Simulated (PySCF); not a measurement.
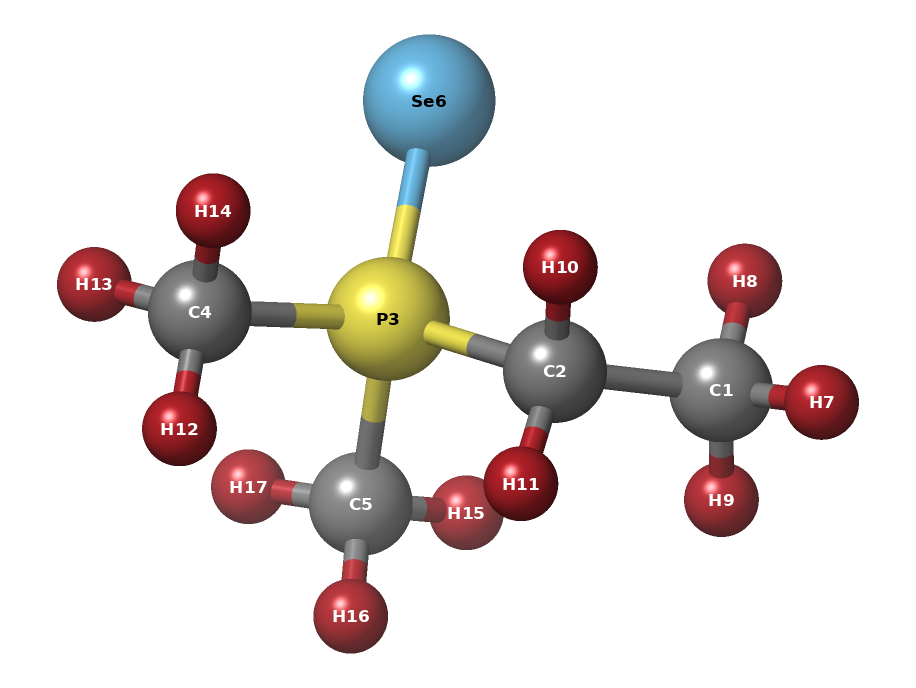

Atoms carry their numbers in the input. Computed geometry: GFN2-xTB optimisation. No frequency run is at hand to confirm it as a minimum.

Give the bond lengths.

| bond | length (Å) | order |
| --- | --- | --- |
| C1–C2 | 1.520 | single |
| C1–H7 | 1.088 | single |
| C1–H8 | 1.089 | single |
| C1–H9 | 1.088 | single |
| C2–P3 | 1.846 | single |
| C2–H10 | 1.094 | single |
| C2–H11 | 1.093 | single |
| P3–C4 | 1.833 | single |
| P3–C5 | 1.833 | single |
| P3–Se6 | 2.095 | double |
| C4–H12 | 1.088 | single |
| C4–H13 | 1.089 | single |
| C4–H14 | 1.089 | single |
| C5–H15 | 1.089 | single |
| C5–H16 | 1.088 | single |
| C5–H17 | 1.089 | single |

The TDDFT CAM-B3LYP/def2-SVPD run behind this (17 atoms in its input) took 54 s on one thread of Arm Neoverse V1, with a peak memory of 1.2 GiB. The host was shared, so the time is rough.
